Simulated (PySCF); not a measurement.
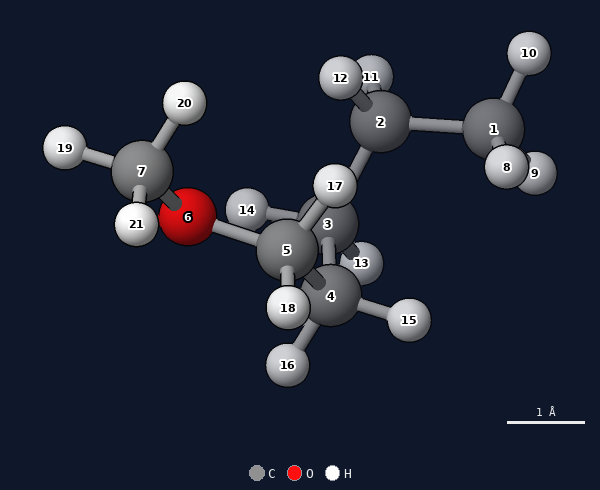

Figure 1. The structure as given in the input (ball-and-stick view, seen at a tilt; atoms are numbered from 1 in the order of the input).

# Run report: C₆H₁₄O, NMR shielding calculation

The run: NMR shielding calculation of C₆H₁₄O, SMILES CCCCCOC. Method and program: GIAO PBE0/pcSseg-1 NMR shielding, non-relativistic, IEF-PCM chloroform (PySCF 2.14.0).

The geometry comes from this level: PBE0-D3(BJ)/def2-SVP. Figures and captions count atoms from 1; the log counts them from 0 in places.

**The program's output**
```
coarse grid: 16288 points
cycle   1  E = -311.7384319664  dE =  5.156e-01  |g| = 5.908e-01  |ddm| = 3.730e+00
cycle   2  E = -311.6866888805  dE =  5.174e-02  |g| = 7.998e-01  |ddm| = 1.165e+00
cycle   3  E = -311.8130637803  dE = -1.264e-01  |g| = 7.301e-02  |ddm| = 7.130e-01
cycle   4  E = -311.8138340567  dE = -7.703e-04  |g| = 3.292e-02  |ddm| = 6.427e-02
cycle   5  E = -311.8140727811  dE = -2.387e-04  |g| = 5.073e-03  |ddm| = 2.797e-02
cycle   6  E = -311.8140780481  dE = -5.267e-06  |g| = 1.269e-03  |ddm| = 5.004e-03
final grid: 153664 points
cycle   7  E = -311.8684822284  dE = -5.387e-05  |g| = 1.216e-02  |ddm| = 3.501e-02
cycle   8  E = -311.8684621457  dE =  2.008e-05  |g| = 1.599e-02  |ddm| = 1.969e-02
cycle   9  E = -311.8685141507  dE = -5.200e-05  |g| = 1.280e-03  |ddm| = 1.105e-02
cycle  10  E = -311.8685144751  dE = -3.244e-07  |g| = 2.334e-04  |ddm| = 1.219e-03
cycle  11  E = -311.8685144857  dE = -1.061e-08  |g| = 6.502e-05  |ddm| = 2.582e-04
cycle  12  E = -311.8685144866  dE = -8.702e-10  |g| = 2.113e-05  |ddm| = 6.499e-05
```

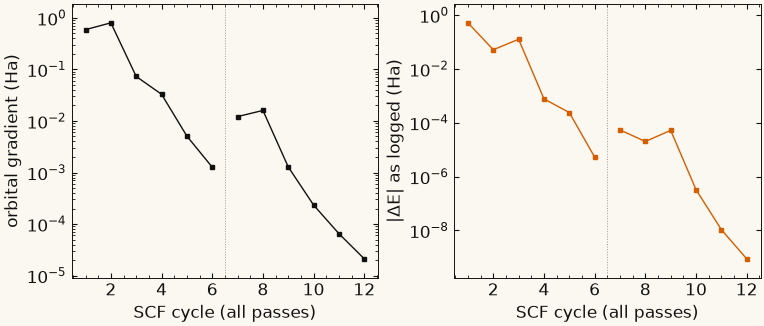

Figure 2. Convergence of the self-consistent field: orbital gradient and size of the energy change against the SCF cycle. The dotted line marks the change from a coarse to the final integration grid. The first 6 cycles use a coarse grid, the final grid takes over at cycle 7, and the field converges after 12 cycles in all.

```
converged SCF energy = -311.8685144866

GIAO shielding tensors (ppm)
atom      isotropic    diamagn.    paramagn.     s11        s22        s33       span
  0 C      171.786     246.969     -75.183    158.252    171.420    185.688     27.435
  1 C      165.414     247.457     -82.043    155.253    166.633    174.357     19.104
  2 C      158.899     247.590     -88.691    147.285    157.123    172.288     25.003
  3 C      158.198     248.395     -90.197    148.465    153.977    172.153     23.688
  4 C      115.789     248.622    -132.834     82.761     95.679    168.927     86.166
  5 O      318.858     399.717     -80.859    299.992    315.079    341.504     41.512
  6 C      125.221     242.210    -116.989     94.029     97.942    183.693     89.664
  7 H       30.291      30.995      -0.704     25.391     30.481     35.000      9.610
  8 H       30.710      28.698       2.012     26.619     28.207     37.303     10.683
  9 H       30.240      27.927       2.313     25.796     27.280     37.644     11.849
 10 H       30.037      29.928       0.108     24.530     28.673     36.906     12.376
 11 H       29.892      32.663      -2.772     25.295     29.793     34.587      9.291
 12 H       30.212      30.905      -0.692     25.173     28.820     36.644     11.471
 13 H       29.524      31.930      -2.406     25.021     28.706     34.844      9.823
 14 H       29.849      31.790      -1.941     25.535     29.053     34.958      9.423
 15 H       29.655      30.933      -1.279     24.750     28.146     36.069     11.319
 16 H       28.077      33.402      -5.325     24.377     28.979     30.874      6.497
 17 H       28.121      31.279      -3.158     24.024     27.563     32.776      8.752
 18 H       27.516      27.574      -0.058     23.507     24.778     34.263     10.756
 19 H       28.098      28.915      -0.817     23.987     26.234     34.072     10.084
 20 H       28.063      27.401       0.663     24.184     25.418     34.588     10.405
```

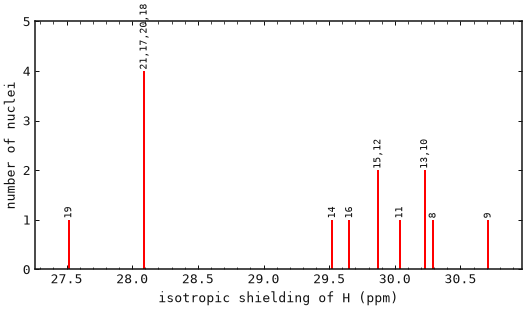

Figure 3. Isotropic shieldings of the hydrogen nuclei in this fixed geometry, labelled by atom number; shielding grows to the right, so chemical shift grows to the left. The least shielded is H19 (27.5 ppm), the most shielded H9 (30.7 ppm).

This output came from the following input.

**Input file**
```
{"job": {"xc": "PBE0", "basis": "pcSseg-1", "solvent": "chloroform", "kind": "nmr", "pop": false}, "charge": 0, "multiplicity": 1}
C     -2.609184    -0.529124     0.353157
C     -1.442848    -1.155813    -0.396374
C     -0.716650    -0.208524    -1.347646
C     -0.111925     1.034745    -0.699525
C      0.857373     0.735613     0.425153
O      1.862853    -0.116096    -0.043419
C      2.786284    -0.474056     0.932041
H     -2.281486     0.276864     1.028774
H     -3.343314    -0.092553    -0.343950
H     -3.138349    -1.272672     0.968531
H     -1.807081    -2.018805    -0.978841
H     -0.718482    -1.575570     0.323168
H     -1.412640     0.113783    -2.142004
H      0.092410    -0.763071    -1.848510
H     -0.901371     1.694171    -0.301146
H      0.416307     1.618747    -1.471169
H      0.328442     0.266288     1.282509
H      1.295763     1.680664     0.809742
H      3.530194    -1.139357     0.470640
H      2.310930    -1.011868     1.777865
H      3.315017     0.406945     1.349709
```

The first line tells a small driver script what to run in PySCF; the rest is the geometry in Å.

Launched with:
```bash
OMP_NUM_THREADS=1 python <driver script> task.json out
```

**Summary**

- outcome: converged
- total energy: −311.868514 hartree
- HOMO: −7.31 eV
- LUMO: 1.45 eV
- dipole moment: 1.38 D
- isotropic shielding, C: 115.8 to 171.8 ppm
- isotropic shielding, O: 318.9 ppm
- isotropic shielding, H: 27.5 to 30.7 ppm
- hardware: 1 CPU thread, shared host
- wall time: 20 s
- peak memory: 1.2 GiB

Hardware: one thread of Arm Neoverse V2. The machine was shared with other jobs.
